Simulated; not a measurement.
**Run report: CH4GeOS, molecular dynamics (part 1 of 3)**

- system: CH4GeOS
- method: RKS PBE0/def2-SVP

It belongs to a series of runs on one base structure; here: dynamics from the highest image of the converged band. Figures and captions count atoms from 1; the log counts them from 0 in places.

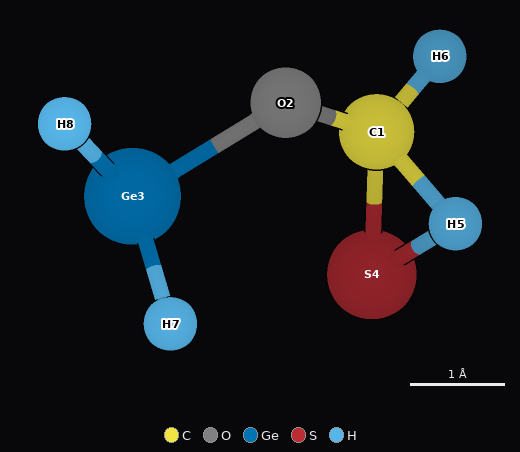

**Figure 1.** The starting structure (ball-and-stick view, seen at a tilt; atoms are numbered from 1 in the order of the input). Sticks mark near contacts. Bond lengths as drawn: C–H 1.10 to 1.33 Å, C–O 1.27 Å, C–S 1.75 Å, Ge–H 1.57 Å, Ge–O 1.92 Å and H–S 1.59 Å.

**Results in brief**

| quantity | value |
| --- | --- |
| outcome | finished |
| mean temperature over the second half | 1105 K |
| trajectory | 200 steps, 100 fs |
| ensemble | nve |
| temperature in the input | 100.0 K |
| time step | 0.5 fs |
| potential energy (last step) | −70473.5289 eV |
| mean-field energy (last step) | −70473.5289 eV |
| largest force (length of the vector) (last step) | 2.343 eV/Å |
| hardware | 2 threads of Intel Xeon (Granite Rapids), 16 GiB of memory available, shared host |
| wall time | 4.8 min (CPU time 9.1 min) |
| peak memory | 0.24 GiB |

**Remarks**

So short a trajectory is not equilibrated.

**Input file**
```yaml
crystal:
  periodic: [false, false, false]
  atoms:
    - { symbol: C, position_ang: [-0.550167, 1.00345, -0.178603] }
    - { symbol: O, position_ang: [-0.443287, 0.116924, 0.730678] }
    - { symbol: Ge, position_ang: [0.0779, -1.6586, 0.219464] }
    - { symbol: S, position_ang: [0.126508, 0.687374, -1.763218] }
    - { symbol: H, position_ang: [0.516152, 1.68498, -0.594153] }
    - { symbol: H, position_ang: [-1.314045, 1.787918, -0.05118] }
    - { symbol: H, position_ang: [1.596235, -1.459899, -0.104704] }
    - { symbol: H, position_ang: [0.082803, -2.219144, 1.685816] }
basis:
  gaussian: { orbitals: def2-SVP }
hamiltonian:
  xc: pbe0
md:
  timestep: 0.5
  n_steps: 200
  ensemble: nve
  temperature: 100.0
  initial_velocities: maxwell_boltzmann
  seed: 2874
```

Command:
```bash
dft run input.yaml --threads 2 --pin off --max-ram 3072MiB --backend cpu --events-out ev --progress --plain --runs-dir out
```

**Output**
```
Engine: dft, x86_64-unknown-linux-gnu
Functional definition: PBE0
  parameter a = 0.25
  parameter kappa = 0.804
  parameter beta = 0.06672455060314922
  exchange = (1 - a)*pbe_x(kappa = kappa, mu = beta*pi^2/3) + a*exact_x
  correlation = pbe_c(beta = beta)
1041 factors; integrals over basis functions are off by at most 3.0e-4 eV
mean field evaluation 1: about -70469.3611 eV, gradient 3.9e1 eV
mean field evaluation 2: about -70455.6226 eV, gradient 8.8e1 eV
mean field evaluation 4: about -70472.2692 eV, gradient 5.5e0 eV
mean field evaluation 8: about -70472.3691 eV, gradient 5.8e-1 eV
mean field evaluation 16: about -70472.3703 eV, gradient 4.2e-5 eV
mean field -70472.37031060 eV, -2589.8118410263 hartree, gradient 4.2e-5 eV, S^2 0.000000; 0 other end points of the search recorded, 0 dependent functions left out
the calculation of the forces begins
reference -70472.37033524 eV, -2589.8118419320 hartree; 33, 33 occupied and 65, 65 virtual orbitals, 1041 factors
md step     0: t =     0.00 fs  T =   100.0 K  F+E_penalty+E_count = -70472.37031060 eV  E_kin = 0.077556 eV  conserved = -70472.29275460 eV  (29 SCF iters)
these checks for a lower state are left out or cut short: starts, cluster_reference, orbital_swaps, neighbouring_geometries, increment
1041 factors; integrals over basis functions are off by at most 3.0e-4 eV
mean field -70472.36968763 eV, -2589.8118181327 hartree, gradient 1.3e-5 eV, S^2 0.000000; 0 other end points of the search recorded, 0 dependent functions left out
the calculation of the forces begins
reference -70472.36971229 eV, -2589.8118190388 hartree; 33, 33 occupied and 65, 65 virtual orbitals, 1041 factors
md step     1: t =     0.50 fs  T =    99.2 K  F+E_penalty+E_count = -70472.36968763 eV  E_kin = 0.076938 eV  conserved = -70472.29274970 eV  (28 SCF iters)
[... from here on the SCF iterations and repeated set-up lines of each step are left out, up to the last step ...]
md step     2: t =     1.00 fs  T =    96.9 K  F+E_penalty+E_count = -70472.36789163 eV  E_kin = 0.075155 eV  conserved = -70472.29273702 eV  (28 SCF iters)
md step     3: t =     1.50 fs  T =    93.4 K  F+E_penalty+E_count = -70472.36512068 eV  E_kin = 0.072402 eV  conserved = -70472.29271912 eV  (28 SCF iters)
md step     4: t =     2.00 fs  T =    88.9 K  F+E_penalty+E_count = -70472.36165481 eV  E_kin = 0.068955 eV  conserved = -70472.29269959 eV  (28 SCF iters)
md step     5: t =     2.50 fs  T =    84.0 K  F+E_penalty+E_count = -70472.35780240 eV  E_kin = 0.065121 eV  conserved = -70472.29268149 eV  (28 SCF iters)
md step     6: t =     3.00 fs  T =    78.9 K  F+E_penalty+E_count = -70472.35385117 eV  E_kin = 0.061184 eV  conserved = -70472.29266685 eV  (28 SCF iters)
md step     7: t =     3.50 fs  T =    74.0 K  F+E_penalty+E_count = -70472.35003562 eV  E_kin = 0.057379 eV  conserved = -70472.29265622 eV  (28 SCF iters)
md step     8: t =     4.00 fs  T =    69.5 K  F+E_penalty+E_count = -70472.34652747 eV  E_kin = 0.053879 eV  conserved = -70472.29264890 eV  (28 SCF iters)
md step     9: t =     4.50 fs  T =    65.5 K  F+E_penalty+E_count = -70472.34344577 eV  E_kin = 0.050802 eV  conserved = -70472.29264350 eV  (28 SCF iters)
md step    10: t =     5.00 fs  T =    62.2 K  F+E_penalty+E_count = -70472.34087772 eV  E_kin = 0.048239 eV  conserved = -70472.29263889 eV  (28 SCF iters)
md step    11: t =     5.50 fs  T =    59.7 K  F+E_penalty+E_count = -70472.33889759 eV  E_kin = 0.046263 eV  conserved = -70472.29263433 eV  (27 SCF iters)
md step    12: t =     6.00 fs  T =    58.0 K  F+E_penalty+E_count = -70472.33757711 eV  E_kin = 0.044947 eV  conserved = -70472.29262995 eV  (28 SCF iters)
md step    13: t =     6.50 fs  T =    57.2 K  F+E_penalty+E_count = -70472.33698407 eV  E_kin = 0.044357 eV  conserved = -70472.29262667 eV  (28 SCF iters)
md step    14: t =     7.00 fs  T =    57.4 K  F+E_penalty+E_count = -70472.33717167 eV  E_kin = 0.044547 eV  conserved = -70472.29262487 eV  (28 SCF iters)
md step    15: t =     7.50 fs  T =    58.7 K  F+E_penalty+E_count = -70472.33816873 eV  E_kin = 0.045544 eV  conserved = -70472.29262501 eV  (28 SCF iters)
md step    16: t =     8.00 fs  T =    61.0 K  F+E_penalty+E_count = -70472.33997429 eV  E_kin = 0.047348 eV  conserved = -70472.29262667 eV  (28 SCF iters)
md step    17: t =     8.50 fs  T =    64.4 K  F+E_penalty+E_count = -70472.34256469 eV  E_kin = 0.049936 eV  conserved = -70472.29262858 eV  (28 SCF iters)
md step    18: t =     9.00 fs  T =    68.7 K  F+E_penalty+E_count = -70472.34591360 eV  E_kin = 0.053285 eV  conserved = -70472.29262880 eV  (28 SCF iters)
md step    19: t =     9.50 fs  T =    74.0 K  F+E_penalty+E_count = -70472.35002277 eV  E_kin = 0.057398 eV  conserved = -70472.29262508 eV  (28 SCF iters)
md step    20: t =    10.00 fs  T =    80.4 K  F+E_penalty+E_count = -70472.35495694 eV  E_kin = 0.062341 eV  conserved = -70472.29261549 eV  (29 SCF iters)
md step    21: t =    10.50 fs  T =    88.0 K  F+E_penalty+E_count = -70472.36087441 eV  E_kin = 0.068275 eV  conserved = -70472.29259916 eV  (29 SCF iters)
md step    22: t =    11.00 fs  T =    97.3 K  F+E_penalty+E_count = -70472.36804293 eV  E_kin = 0.075467 eV  conserved = -70472.29257592 eV  (29 SCF iters)
md step    23: t =    11.50 fs  T =   108.7 K  F+E_penalty+E_count = -70472.37683735 eV  E_kin = 0.084290 eV  conserved = -70472.29254729 eV  (28 SCF iters)
md step    24: t =    12.00 fs  T =   122.7 K  F+E_penalty+E_count = -70472.38771575 eV  E_kin = 0.095199 eV  conserved = -70472.29251636 eV  (28 SCF iters)
md step    25: t =    12.50 fs  T =   140.1 K  F+E_penalty+E_count = -70472.40117890 eV  E_kin = 0.108693 eV  conserved = -70472.29248583 eV  (33 SCF iters)
md step    26: t =    13.00 fs  T =   161.5 K  F+E_penalty+E_count = -70472.41772773 eV  E_kin = 0.125270 eV  conserved = -70472.29245819 eV  (33 SCF iters)
md step    27: t =    13.50 fs  T =   187.5 K  F+E_penalty+E_count = -70472.43782744 eV  E_kin = 0.145393 eV  conserved = -70472.29243481 eV  (33 SCF iters)
md step    28: t =    14.00 fs  T =   218.5 K  F+E_penalty+E_count = -70472.46188821 eV  E_kin = 0.169472 eV  conserved = -70472.29241630 eV  (33 SCF iters)
md step    29: t =    14.50 fs  T =   255.1 K  F+E_penalty+E_count = -70472.49026080 eV  E_kin = 0.197858 eV  conserved = -70472.29240306 eV  (33 SCF iters)
md step    30: t =    15.00 fs  T =   297.6 K  F+E_penalty+E_count = -70472.52323724 eV  E_kin = 0.230842 eV  conserved = -70472.29239562 eV  (33 SCF iters)
md step    31: t =    15.50 fs  T =   346.4 K  F+E_penalty+E_count = -70472.56104423 eV  E_kin = 0.268647 eV  conserved = -70472.29239685 eV  (32 SCF iters)
md step    32: t =    16.00 fs  T =   401.5 K  F+E_penalty+E_count = -70472.60381067 eV  E_kin = 0.311400 eV  conserved = -70472.29241047 eV  (32 SCF iters)
md step    33: t =    16.50 fs  T =   463.0 K  F+E_penalty+E_count = -70472.65151039 eV  E_kin = 0.359068 eV  conserved = -70472.29244212 eV  (32 SCF iters)
md step    34: t =    17.00 fs  T =   530.4 K  F+E_penalty+E_count = -70472.70388080 eV  E_kin = 0.411383 eV  conserved = -70472.29249772 eV  (32 SCF iters)
md step    35: t =    17.50 fs  T =   603.1 K  F+E_penalty+E_count = -70472.76033736 eV  E_kin = 0.467757 eV  conserved = -70472.29258050 eV  (32 SCF iters)
md step    36: t =    18.00 fs  T =   679.8 K  F+E_penalty+E_count = -70472.81991280 eV  E_kin = 0.527222 eV  conserved = -70472.29269108 eV  (32 SCF iters)
md step    37: t =    18.50 fs  T =   758.7 K  F+E_penalty+E_count = -70472.88124048 eV  E_kin = 0.588415 eV  conserved = -70472.29282520 eV  (32 SCF iters)
md step    38: t =    19.00 fs  T =   837.6 K  F+E_penalty+E_count = -70472.94260294 eV  E_kin = 0.649628 eV  conserved = -70472.29297479 eV  (32 SCF iters)
md step    39: t =    19.50 fs  T =   914.1 K  F+E_penalty+E_count = -70473.00204145 eV  E_kin = 0.708913 eV  conserved = -70472.29312889 eV  (29 SCF iters)
md step    40: t =    20.00 fs  T =   985.4 K  F+E_penalty+E_count = -70473.05751240 eV  E_kin = 0.764237 eV  conserved = -70472.29327566 eV  (32 SCF iters)
md step    41: t =    20.50 fs  T =  1049.1 K  F+E_penalty+E_count = -70473.10706553 eV  E_kin = 0.813662 eV  conserved = -70472.29340382 eV  (32 SCF iters)
md step    42: t =    21.00 fs  T =  1103.1 K  F+E_penalty+E_count = -70473.14901827 eV  E_kin = 0.855515 eV  conserved = -70472.29350308 eV  (32 SCF iters)
md step    43: t =    21.50 fs  T =  1145.7 K  F+E_penalty+E_count = -70473.18210636 eV  E_kin = 0.888538 eV  conserved = -70472.29356875 eV  (32 SCF iters)
md step    44: t =    22.00 fs  T =  1175.9 K  F+E_penalty+E_count = -70473.20557808 eV  E_kin = 0.911982 eV  conserved = -70472.29359641 eV  (32 SCF iters)
md step    45: t =    22.50 fs  T =  1193.5 K  F+E_penalty+E_count = -70473.21924377 eV  E_kin = 0.925656 eV  conserved = -70472.29358775 eV  (33 SCF iters)
md step    46: t =    23.00 fs  T =  1199.0 K  F+E_penalty+E_count = -70473.22345913 eV  E_kin = 0.929911 eV  conserved = -70472.29354772 eV  (33 SCF iters)
md step    47: t =    23.50 fs  T =  1193.4 K  F+E_penalty+E_count = -70473.21905934 eV  E_kin = 0.925578 eV  conserved = -70472.29348177 eV  (33 SCF iters)
md step    48: t =    24.00 fs  T =  1178.3 K  F+E_penalty+E_count = -70473.20725907 eV  E_kin = 0.913862 eV  conserved = -70472.29339752 eV  (31 SCF iters)
md step    49: t =    24.50 fs  T =  1155.6 K  F+E_penalty+E_count = -70473.18952344 eV  E_kin = 0.896219 eV  conserved = -70472.29330421 eV  (33 SCF iters)
md step    50: t =    25.00 fs  T =  1127.2 K  F+E_penalty+E_count = -70473.16742757 eV  E_kin = 0.874218 eV  conserved = -70472.29320921 eV  (33 SCF iters)
md step    51: t =    25.50 fs  T =  1095.2 K  F+E_penalty+E_count = -70473.14253110 eV  E_kin = 0.849412 eV  conserved = -70472.29311931 eV  (33 SCF iters)
md step    52: t =    26.00 fs  T =  1061.5 K  F+E_penalty+E_count = -70473.11627116 eV  E_kin = 0.823232 eV  conserved = -70472.29303946 eV  (33 SCF iters)
md step    53: t =    26.50 fs  T =  1027.5 K  F+E_penalty+E_count = -70473.08988422 eV  E_kin = 0.796912 eV  conserved = -70472.29297250 eV  (33 SCF iters)
md step    54: t =    27.00 fs  T =   994.7 K  F+E_penalty+E_count = -70473.06436116 eV  E_kin = 0.771442 eV  conserved = -70472.29291942 eV  (33 SCF iters)
md step    55: t =    27.50 fs  T =   963.9 K  F+E_penalty+E_count = -70473.04043257 eV  E_kin = 0.747552 eV  conserved = -70472.29288010 eV  (33 SCF iters)
md step    56: t =    28.00 fs  T =   935.7 K  F+E_penalty+E_count = -70473.01857667 eV  E_kin = 0.725724 eV  conserved = -70472.29285298 eV  (33 SCF iters)
md step    57: t =    28.50 fs  T =   910.6 K  F+E_penalty+E_count = -70472.99905097 eV  E_kin = 0.706216 eV  conserved = -70472.29283463 eV  (29 SCF iters)
md step    58: t =    29.00 fs  T =   888.6 K  F+E_penalty+E_count = -70472.98195177 eV  E_kin = 0.689131 eV  conserved = -70472.29282062 eV  (33 SCF iters)
md step    59: t =    29.50 fs  T =   869.7 K  F+E_penalty+E_count = -70472.96729638 eV  E_kin = 0.674491 eV  conserved = -70472.29280554 eV  (33 SCF iters)
md step    60: t =    30.00 fs  T =   854.0 K  F+E_penalty+E_count = -70472.95512118 eV  E_kin = 0.662338 eV  conserved = -70472.29278304 eV  (33 SCF iters)
md step    61: t =    30.50 fs  T =   841.8 K  F+E_penalty+E_count = -70472.94558692 eV  E_kin = 0.652839 eV  conserved = -70472.29274778 eV  (33 SCF iters)
md step    62: t =    31.00 fs  T =   833.4 K  F+E_penalty+E_count = -70472.93907052 eV  E_kin = 0.646374 eV  conserved = -70472.29269650 eV  (33 SCF iters)
md step    63: t =    31.50 fs  T =   829.8 K  F+E_penalty+E_count = -70472.93621840 eV  E_kin = 0.643588 eV  conserved = -70472.29263052 eV  (33 SCF iters)
md step    64: t =    32.00 fs  T =   832.1 K  F+E_penalty+E_count = -70472.93792919 eV  E_kin = 0.645372 eV  conserved = -70472.29255687 eV  (33 SCF iters)
md step    65: t =    32.50 fs  T =   841.7 K  F+E_penalty+E_count = -70472.94524801 eV  E_kin = 0.652760 eV  conserved = -70472.29248793 eV  (32 SCF iters)
md step    66: t =    33.00 fs  T =   859.7 K  F+E_penalty+E_count = -70472.95917848 eV  E_kin = 0.666740 eV  conserved = -70472.29243827 eV  (33 SCF iters)
md step    67: t =    33.50 fs  T =   887.1 K  F+E_penalty+E_count = -70472.98045399 eV  E_kin = 0.688032 eV  conserved = -70472.29242219 eV  (33 SCF iters)
md step    68: t =    34.00 fs  T =   924.3 K  F+E_penalty+E_count = -70473.00932535 eV  E_kin = 0.716878 eV  conserved = -70472.29244784 eV  (33 SCF iters)
md step    69: t =    34.50 fs  T =   970.8 K  F+E_penalty+E_count = -70473.04543678 eV  E_kin = 0.752922 eV  conserved = -70472.29251517 eV  (33 SCF iters)
md step    70: t =    35.00 fs  T =  1025.3 K  F+E_penalty+E_count = -70473.08782941 eV  E_kin = 0.795214 eV  conserved = -70472.29261553 eV  (33 SCF iters)
md step    71: t =    35.50 fs  T =  1086.1 K  F+E_penalty+E_count = -70473.13507337 eV  E_kin = 0.842338 eV  conserved = -70472.29273492 eV  (33 SCF iters)
md step    72: t =    36.00 fs  T =  1150.9 K  F+E_penalty+E_count = -70473.18548260 eV  E_kin = 0.892625 eV  conserved = -70472.29285802 eV  (33 SCF iters)
md step    73: t =    36.50 fs  T =  1217.7 K  F+E_penalty+E_count = -70473.23734786 eV  E_kin = 0.944375 eV  conserved = -70472.29297284 eV  (32 SCF iters)
md step    74: t =    37.00 fs  T =  1284.3 K  F+E_penalty+E_count = -70473.28912296 eV  E_kin = 0.996052 eV  conserved = -70472.29307054 eV  (33 SCF iters)
md step    75: t =    37.50 fs  T =  1349.2 K  F+E_penalty+E_count = -70473.33953969 eV  E_kin = 1.046390 eV  conserved = -70472.29314919 eV  (29 SCF iters)
md step    76: t =    38.00 fs  T =  1411.1 K  F+E_penalty+E_count = -70473.38763620 eV  E_kin = 1.094426 eV  conserved = -70472.29321030 eV  (32 SCF iters)
md step    77: t =    38.50 fs  T =  1469.2 K  F+E_penalty+E_count = -70473.43272675 eV  E_kin = 1.139469 eV  conserved = -70472.29325734 eV  (32 SCF iters)
md step    78: t =    39.00 fs  T =  1522.8 K  F+E_penalty+E_count = -70473.47433756 eV  E_kin = 1.181043 eV  conserved = -70472.29329423 eV  (32 SCF iters)
md step    79: t =    39.50 fs  T =  1571.5 K  F+E_penalty+E_count = -70473.51213718 eV  E_kin = 1.218814 eV  conserved = -70472.29332364 eV  (32 SCF iters)
md step    80: t =    40.00 fs  T =  1615.0 K  F+E_penalty+E_count = -70473.54588391 eV  E_kin = 1.252537 eV  conserved = -70472.29334694 eV  (32 SCF iters)
md step    81: t =    40.50 fs  T =  1653.0 K  F+E_penalty+E_count = -70473.57539696 eV  E_kin = 1.282032 eV  conserved = -70472.29336451 eV  (32 SCF iters)
md step    82: t =    41.00 fs  T =  1685.5 K  F+E_penalty+E_count = -70473.60054747 eV  E_kin = 1.307173 eV  conserved = -70472.29337461 eV  (32 SCF iters)
md step    83: t =    41.50 fs  T =  1712.2 K  F+E_penalty+E_count = -70473.62127047 eV  E_kin = 1.327893 eV  conserved = -70472.29337735 eV  (32 SCF iters)
md step    84: t =    42.00 fs  T =  1733.2 K  F+E_penalty+E_count = -70473.63757777 eV  E_kin = 1.344206 eV  conserved = -70472.29337139 eV  (31 SCF iters)
md step    85: t =    42.50 fs  T =  1748.7 K  F+E_penalty+E_count = -70473.64957177 eV  E_kin = 1.356215 eV  conserved = -70472.29335663 eV  (31 SCF iters)
md step    86: t =    43.00 fs  T =  1758.9 K  F+E_penalty+E_count = -70473.65744330 eV  E_kin = 1.364109 eV  conserved = -70472.29333436 eV  (31 SCF iters)
```
